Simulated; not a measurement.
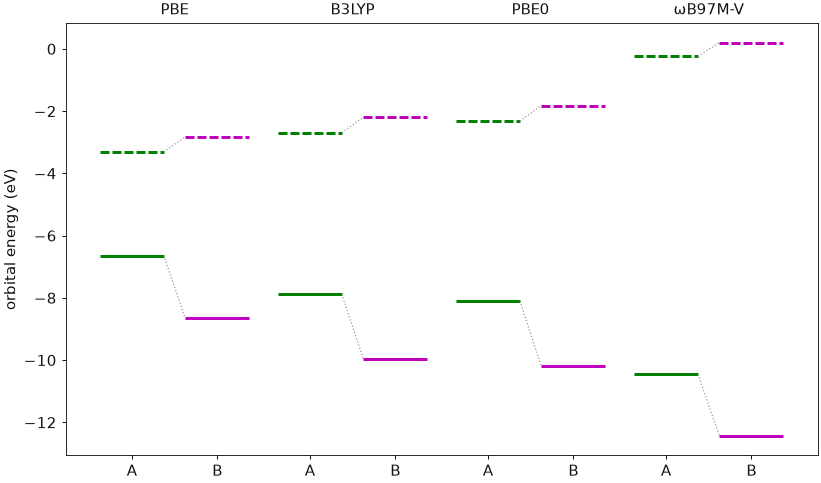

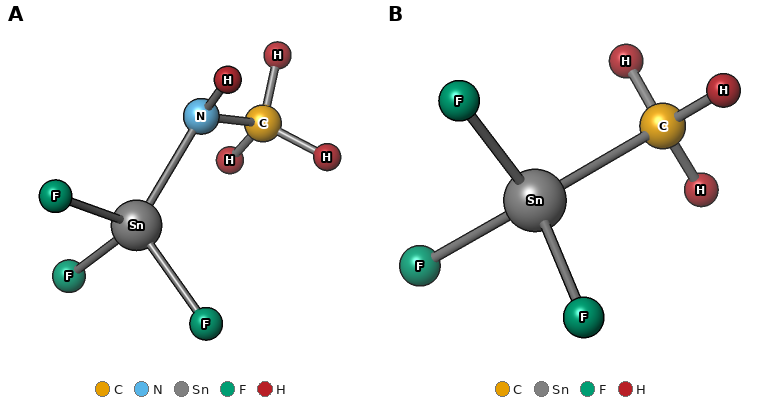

One change: A, CH₄F₃NSn (SMILES C[NH][Sn]([F])([F])[F]), becomes B, CH₃F₃Sn (SMILES [CH3][Sn]([F])([F])[F]). CH₄N (bound through N) on Sn is replaced by CH₃. HOMO (solid) and LUMO (dashed) computed in def2-TZVPP at PBE0-D4/def2-TZVP geometries, both minima by their frequencies, gas phase. Empty levels above zero depend strongly on the basis.

> What does the change do to HOMO and LUMO?

PBE: the HOMO falls by 2.01 eV, the LUMO rises by 0.49 eV, and the separation goes from 3.33 to 5.83 eV. B3LYP: the HOMO falls by 2.07 eV, the LUMO rises by 0.49 eV, and the separation goes from 5.19 to 7.76 eV. PBE0: the HOMO falls by 2.09 eV, the LUMO rises by 0.49 eV, and the separation goes from 5.79 to 8.38 eV. ωB97M-V: the HOMO falls by 1.98 eV, the LUMO rises by 0.44 eV, and the separation goes from 10.22 to 12.64 eV.

> Do the functionals agree on the effect?

They agree on the direction for both levels; the HOMO shift lies between −2.09 and −1.98 eV and the LUMO shift between 0.44 and 0.49 eV, while the separations themselves differ by up to 6.9 eV between functionals.

Note: core potentials past krypton; spin-orbit coupling is left out, and with Sn it can shift these values.
